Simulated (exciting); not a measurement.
## Core excitons at the F K edge of PbBrF

Aim: the F K absorption edge of PbBrF with the electron–hole interaction treated explicitly, and what each term of the kernel does.

Method: X-ray absorption, core-level Bethe-Salpeter equation, exchange and statically screened direct term, Tamm-Dancoff, all-electron LAPW+lo LDA, in exciting sodium.

The database entry behind the starting cell is an old determination (1932), so it need not match the best structure at ambient conditions.

**1. Set-up**

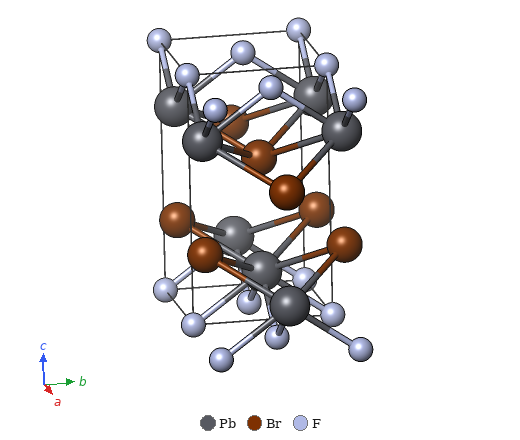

The starting structure, seen slightly off an axis (lead dark grey, bromine brown, fluorine light blue). 2×1×1 cells are drawn. Some periodic images of atoms are drawn too.

Coordinates:

```
Pb Br F
1.0
     4.18000    0.00000    0.00000
     0.00000    4.18000    0.00000
     0.00000    0.00000    7.59000
Pb Br F
2 2 2
Direct
  0.50000 0.00000 0.80500
  0.00000 0.50000 0.19500
  0.50000 0.00000 0.35000
  0.00000 0.50000 0.65000
  0.00000 0.00000 0.00000
  0.50000 0.50000 0.00000
```

Differences between curves are given as r.m.s. difference over r.m.s. height.

**2. Ground state**

The species files are the program's own, with muffin-tin radii set in the input.

Input file input.xml:

```
<input>
  <title>PbBrF</title>
  <structure speciespath="." autormt="false" epslat="1.0e-5">
    <crystal>
      <basevect>7.8990551995 0.0000000000 0.0000000000</basevect>
      <basevect>0.0000000000 7.8990551995 0.0000000000</basevect>
      <basevect>0.0000000000 0.0000000000 14.3430212833</basevect>
    </crystal>
    <species speciesfile="Pb.xml" rmt="2.300">
      <atom coord="0.5000000000 0.0000000000 0.8050000000"/>
      <atom coord="0.0000000000 0.5000000000 0.1950000000"/>
    </species>
    <species speciesfile="Br.xml" rmt="2.300">
      <atom coord="0.5000000000 0.0000000000 0.3500000000"/>
      <atom coord="0.0000000000 0.5000000000 0.6500000000"/>
    </species>
    <species speciesfile="F.xml" rmt="2.300">
      <atom coord="0.0000000000 0.0000000000 0.0000000000"/>
      <atom coord="0.5000000000 0.5000000000 0.0000000000"/>
    </species>
  </structure>
  <groundstate do="fromscratch" xctype="LDA_PW" ngridk="4 4 2" rgkmax="7" gmaxvr="14" nempty="8" swidth="0.001" maxscl="100" epsengy="1e-5"/>
</input>
```

Started as:

```console
$ OMP_NUM_THREADS=1 mpirun -n 4 exciting
```

Log:

```text
EXCITING SODIUM started
********************************************************************************
* Ground-state run starting from atomic densities                              *
********************************************************************************
+ Starting initialization                                                      +
 Lattice vectors (cartesian) :
      7.8990551995      0.0000000000      0.0000000000
      0.0000000000      7.8990551995      0.0000000000
      0.0000000000      0.0000000000     14.3430212833
 Reciprocal lattice vectors (cartesian) :
      0.7954350424      0.0000000000      0.0000000000
      0.0000000000      0.7954350424      0.0000000000
      0.0000000000      0.0000000000      0.4380656755
 Unit cell volume                           :     894.9338606539
 Brillouin zone volume                      :       0.2771715591
 Species :    1 (Pb)
     parameters loaded from                 :    Pb.xml
     name                                   :    lead
     nuclear charge                         :     -82.00000000
     electronic charge                      :      82.00000000
     atomic mass                            :  377702.49410000
     muffin-tin radius                      :       2.30000000
     # of radial points in muffin-tin       :     600
     atomic positions (lattice) :
       1 :   0.00000000  0.00000000  0.00000000
       2 :   0.50000000  0.50000000  0.39000000
 Species :    2 (Br)
     parameters loaded from                 :    Br.xml
     name                                   :    bromine
     nuclear charge                         :     -35.00000000
     electronic charge                      :      35.00000000
     atomic mass                            :  145656.08150000
     muffin-tin radius                      :       2.30000000
     # of radial points in muffin-tin       :     350
     atomic positions (lattice) :
       1 :   0.00000000  0.00000000  0.54500000
       2 :   0.50000000  0.50000000  0.84500000
 Species :    3 (F)
     parameters loaded from                 :    F.xml
     name                                   :    fluorine
     nuclear charge                         :      -9.00000000
     electronic charge                      :       9.00000000
     atomic mass                            :   34631.97043000
     muffin-tin radius                      :       2.30000000
     # of radial points in muffin-tin       :     250
     atomic positions (lattice) :
       1 :   0.50000000  0.00000000  0.19500000
       2 :   0.00000000  0.50000000  0.19500000
 Total number of atoms per unit cell        :       6
 Spin treatment                             :    spin-unpolarised
 Number of Bravais lattice symmetries       :      16
 Number of crystal symmetries               :      16
 k-point grid                               :       4    4    2
 Total number of k-points                   :      12
 k-point set is reduced with crystal symmetries
 R^MT_min * |G+k|_max (rgkmax)              :       7.00000000
 Species with R^MT_min                      :       1 (Pb)
 Maximum |G+k| for APW functions            :       3.04347826
 Maximum |G| for potential and density      :      14.00000000
 G-vector grid sizes                        :      36    36    64
 Total number of G-vectors                  :   41531
 Maximum angular momentum used for
     APW functions                          :       8
     computing H and O matrix elements      :       8
     potential and density                  :       8
     inner part of muffin-tin               :       2
 Total nuclear charge                       :    -252.00000000
 Total electronic charge                    :     252.00000000
 Total core charge                          :     176.00000000
 Total valence charge                       :      76.00000000
 Number of empty states                     :       8
 Total number of valence states             :      47
 Maximum Hamiltonian size                   :     504
 Maximum number of plane-waves              :     436
 Total number of local-orbitals             :      68
 Exchange-correlation type                  :       3
     Perdew-Wang, Phys. Rev. B 45, 13244 (1992)
 Smearing scheme                            :    Gaussian
 Smearing width                             :       0.00100000
 Using multisecant Broyden potential mixing
+ Ending initialization                                                        +
********************************************************************************
* Groundstate module started                                                   *
********************************************************************************
 Output level for this task is set to normal
+ Self-consistent loop started                                                 +
 Density and potential initialised from atomic data
+ SCF iteration number :    1                                                  +
 Total energy                               :    -47226.65655626
 _______________________________________________________________
 Fermi energy                               :         0.14276334
 Kinetic energy                             :     54248.48603481
 Coulomb energy                             :   -100519.14421840
 Exchange energy                            :      -931.06885141
 Correlation energy                         :       -24.92952126
 DOS at Fermi energy (states/Ha/cell)       :         0.00000000
 Electron charges :
     core                                   :       176.00000000
     core leakage                           :         0.02512769
     valence                                :        76.00000000
     interstitial                           :         8.50901997
     charge in muffin-tin spheres :
                  atom     1    Pb          :        78.80154061
                  atom     2    Pb          :        78.80154061
                  atom     3    Br          :        33.32606517
                  atom     4    Br          :        33.32606517
                  atom     5     F          :         9.61788423
                  atom     6     F          :         9.61788423
     total charge in muffin-tins            :       243.49098003
     total charge                           :       252.00000000
 Estimated fundamental gap                  :         0.10795445
        valence-band maximum at    7      0.0000  0.0000  0.5000
     conduction-band minimum at    7      0.0000  0.0000  0.5000
[... further iterations ...]
| Convergence targets achieved. Performing final SCF iteration                 +
 Total energy                               :    -47240.42755644
 _______________________________________________________________
 Fermi energy                               :         0.13227994
 Kinetic energy                             :     54233.57011845
 Coulomb energy                             :   -100518.48657200
 Exchange energy                            :      -930.60220467
 Correlation energy                         :       -24.90889822
 DOS at Fermi energy (states/Ha/cell)       :         0.00000000
 Electron charges :
     core                                   :       176.00000000
     core leakage                           :         0.02473350
     valence                                :        76.00000000
     interstitial                           :         8.98320592
     charge in muffin-tin spheres :
                  atom     1    Pb          :        78.94666828
                  atom     2    Pb          :        78.94666828
                  atom     3    Br          :        33.18836685
                  atom     4    Br          :        33.18836685
                  atom     5     F          :         9.37336191
                  atom     6     F          :         9.37336191
     total charge in muffin-tins            :       243.01679408
     total charge                           :       252.00000000
 Estimated fundamental gap                  :         0.08662430
        valence-band maximum at    7      0.0000  0.0000  0.5000
     conduction-band minimum at    7      0.0000  0.0000  0.5000
+ Self-consistent loop stopped                                                 +
 STATE.OUT is written
********************************************************************************
* Groundstate module stopped                                                   *
********************************************************************************
 Total time spent (seconds)                 :       108.52
| EXCITING SODIUM stopped                                                      =
```

Wall time 1.8 min (4 MPI ranks of Intel Xeon at 2.50GHz (Skylake/Cascade Lake), shared host).

The mesh shows a gap of 2.36 eV. Core levels (Dirac, from the valence top):

| atom | level | energy (eV) |
| --- | --- | --- |
| F | 1s1/2 | -649.2 |

**3. A richer basis for the empty states**

Each species file gets more local orbitals, built from u and its energy derivative at 0.15 Ha and u at 0.9 Ha.

input.xml is that of step 2.

Input file SPECIES.xml, added lines:

```
<lo l="L">  <!-- L = 0, 1, 2, and 3 from Cs on -->
  <wf matchingOrder="0" trialEnergy="0.1500" searchE="false"/>
  <wf matchingOrder="1" trialEnergy="0.1500" searchE="false"/>
  <wf matchingOrder="0" trialEnergy="0.9000" searchE="false"/>
</lo>
```

Started as:

```console
$ OMP_NUM_THREADS=1 mpirun -n 4 exciting
```

Log:

```text
EXCITING SODIUM started
********************************************************************************
* Ground-state run starting from atomic densities                              *
********************************************************************************
+ Starting initialization                                                      +
[... lattice and species ...]
 Spin treatment                             :    spin-unpolarised
 Number of Bravais lattice symmetries       :      16
 Number of crystal symmetries               :      16
 k-point grid                               :       4    4    2
 Total number of k-points                   :      12
 k-point set is reduced with crystal symmetries
 R^MT_min * |G+k|_max (rgkmax)              :       7.00000000
 Species with R^MT_min                      :       1 (Pb)
 Maximum |G+k| for APW functions            :       3.04347826
 Maximum |G| for potential and density      :      14.00000000
 G-vector grid sizes                        :      36    36    64
 Total number of G-vectors                  :   41531
 Maximum angular momentum used for
     APW functions                          :       8
     computing H and O matrix elements      :       8
     potential and density                  :       8
     inner part of muffin-tin               :       2
 Total nuclear charge                       :    -252.00000000
 Total electronic charge                    :     252.00000000
 Total core charge                          :     176.00000000
 Total valence charge                       :      76.00000000
 Number of empty states                     :       8
 Total number of valence states             :      47
 Maximum Hamiltonian size                   :     572
 Maximum number of plane-waves              :     436
 Total number of local-orbitals             :     136
 Exchange-correlation type                  :       3
     Perdew-Wang, Phys. Rev. B 45, 13244 (1992)
 Smearing scheme                            :    Gaussian
 Smearing width                             :       0.00100000
 Using multisecant Broyden potential mixing
+ Ending initialization                                                        +
********************************************************************************
* Groundstate module started                                                   *
********************************************************************************
 Output level for this task is set to normal
+ Self-consistent loop started                                                 +
 Density and potential initialised from atomic data
+ SCF iteration number :    1                                                  +
 Total energy                               :    -47226.82960029
 _______________________________________________________________
[...]
Electron charges :
     core                                   :       176.00000000
     core leakage                           :         0.02475000
     valence                                :        76.00000000
     interstitial                           :         8.99209146
     charge in muffin-tin spheres :
                  atom     1    Pb          :        78.94694731
                  atom     2    Pb          :        78.94694731
                  atom     3    Br          :        33.18726385
                  atom     4    Br          :        33.18726385
                  atom     5     F          :         9.36974311
                  atom     6     F          :         9.36974311
     total charge in muffin-tins            :       243.00790854
     total charge                           :       252.00000000
 Estimated fundamental gap                  :         0.08645113
        valence-band maximum at    7      0.0000  0.0000  0.5000
     conduction-band minimum at    7      0.0000  0.0000  0.5000
 RMS change in effective potential (target) :  0.537986E-04  ( 0.100000E-05)
 Absolute change in total energy   (target) :  0.189883E-01  ( 0.100000E-04)
 Charge distance                   (target) :  0.540839E-05  ( 0.100000E-04)
+ Reached self-consistent loops maximum :  100                                 +
 Total energy                               :    -47240.42282847
 _______________________________________________________________
 Fermi energy                               :         0.13252359
 Kinetic energy                             :     54233.60208766
 Coulomb energy                             :   -100518.51396193
 Exchange energy                            :      -930.60199371
 Correlation energy                         :       -24.90896048
 DOS at Fermi energy (states/Ha/cell)       :         0.00000000
 Electron charges :
     core                                   :       176.00000000
     core leakage                           :         0.02475000
     valence                                :        76.00000000
     interstitial                           :         8.99209454
     charge in muffin-tin spheres :
                  atom     1    Pb          :        78.94694778
                  atom     2    Pb          :        78.94694778
                  atom     3    Br          :        33.18726275
                  atom     4    Br          :        33.18726275
                  atom     5     F          :         9.36974221
                  atom     6     F          :         9.36974221
     total charge in muffin-tins            :       243.00790546
     total charge                           :       252.00000000
 Estimated fundamental gap                  :         0.08645106
        valence-band maximum at    7      0.0000  0.0000  0.5000
     conduction-band minimum at    7      0.0000  0.0000  0.5000
+ Self-consistent loop stopped                                                 +
 STATE.OUT is written
********************************************************************************
* Groundstate module stopped                                                   *
********************************************************************************
 Total time spent (seconds)                 :       660.76
- CAUTION! Warnings have been written in file WARNING.OUT !                    -
| EXCITING SODIUM stopped                                                      =
```

Wall time 11 min (4 MPI ranks).

The run stopped without converging, so none of its numbers is a property of the system.

[end of part 1 of 2]

[Banner, clock and machine lines of the logs are left out without a mark of their own.]

[Logs are printed without paths, hosts, clocks, repeated set-up lines and the standing remarks that a program may print on its own settings, such as how far it seeks lower states.]

[Hosts, paths, dates, database ids (printed as entryN), source tags and the programs' standing remarks are cut or masked in the printed files.]
